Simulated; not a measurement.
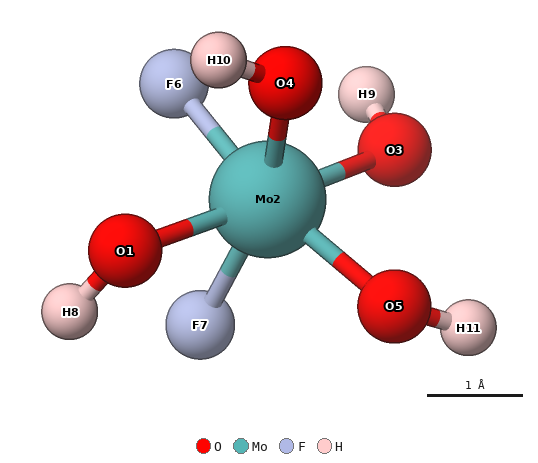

**Figure 1.** The structure (ball-and-stick view, seen at a tilt; atoms are numbered from 1 in the order of the input). Sticks mark near contacts. Bond lengths as drawn: F–Mo 1.88 Å, H–O 0.96 Å and Mo–O 1.84 to 1.90 Å.

Single-point calculation, with input and output: MoH4O4F2

System: MoH4O4F2, multiplicity 2, SMILES [OH][Mo]([OH])([OH])([OH])([F])[F].
Method: UKS PBE-d4/def2-TZVP.

The geometry comes from this level: PBE0-D4/def2-TZVP.

## The input
```yaml
crystal:
  periodic: [false, false, false]
  atoms:
    - {symbol: O, position_ang: [-1.048878, -1.377769, 0.790764]}
    - {symbol: Mo, position_ang: [0.018863, -0.005761, 0.024694]}
    - {symbol: O, position_ang: [1.248901, 1.330790, -0.534925]}
    - {symbol: O, position_ang: [-0.305511, -0.954795, -1.518368]}
    - {symbol: O, position_ang: [-1.200258, 1.329316, -0.318813]}
    - {symbol: F, position_ang: [1.631843, -0.919294, 0.309568]}
    - {symbol: F, position_ang: [0.129166, 0.476706, 1.833950]}
    - {symbol: H, position_ang: [-1.084591, -1.387244, 1.753301]}
    - {symbol: H, position_ang: [2.179273, 1.118787, -0.403542]}
    - {symbol: H, position_ang: [-0.599164, -1.871167, -1.538234]}
    - {symbol: H, position_ang: [-0.969653, 2.260441, -0.398386]}
basis:
  gaussian: {orbitals: def2-TZVP, point_charges: [{charge: 1.00, position_ang: [5.657, 0.549, -0.948]}]}
magnetization: {spin_polarized: true, initial_magnetization: 1}
hamiltonian: {xc: {name: PBE}, dispersion: d4}
```

Run on 4 threads of Arm Neoverse V2, 23 GiB of memory available, shared host.

Launched with:
```bash
dft run in.yaml --threads 4 --pin off --events-out ev --progress --plain --max-ram 11315MiB
```

## The program's output
```
Error: a molecule whose nuclei and cores have a total charge of 68 cannot have a net charge of 0 together with 1 unpaired electrons
```

## What the run reported

- outcome: refused by the program

## Diagnosis

The input was spoiled on purpose: the charge and multiplicity don't fit the number of electrons. The program refused the input: “a molecule whose nuclei and cores have a total charge of 68 cannot have a net charge of 0 together with 1 unpaired electrons”

The run behind this (11 atoms in its input) lasted 0.05 s of wall time on 4 threads of Arm Neoverse V2. The machine was shared, and the program was a development build.
